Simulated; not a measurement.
# Electron bands of 1T-PbBrI bilayer, like faces together

1T-PbBrI bilayer, like faces together, a = 4.485 Å in the plane. These bands were taken from a PBE calculation by the program (a plane-wave cutoff of 420 eV and 12 × 12 × 1 k-points). Zero is the top of the valence band.

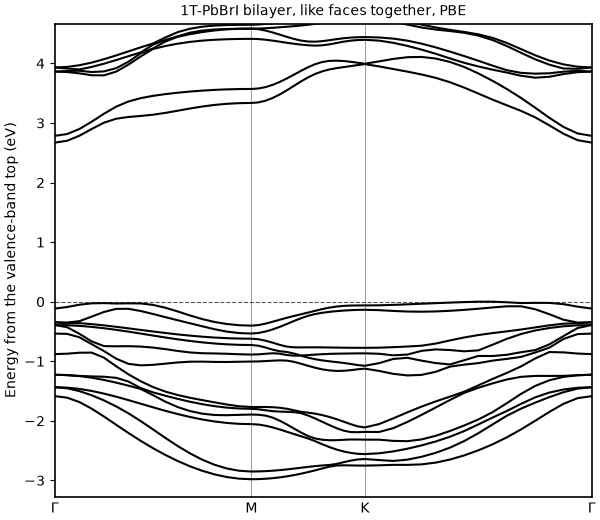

**Where on the path does the valence band peak?** Between Γ and K (about 44 % of the way from Γ).

**Where is the bottom of the conduction band?** At Γ.

**Is the gap on this path direct, and how large is it?** Indirect, 2.67 eV; the smallest vertical gap is 2.79 eV.

PBE as a rule gives too small a gap, so the measured one is probably larger. Spin–orbit coupling is left out.

Measured cost: 30 s on 4 threads of Intel Xeon Platinum 8559C (Emerald Rapids), shared host (SCF, bands and DOS, PBE-D4, PbIBr, 6 atoms, k-mesh 12×12×1, cutoff 420 eV).
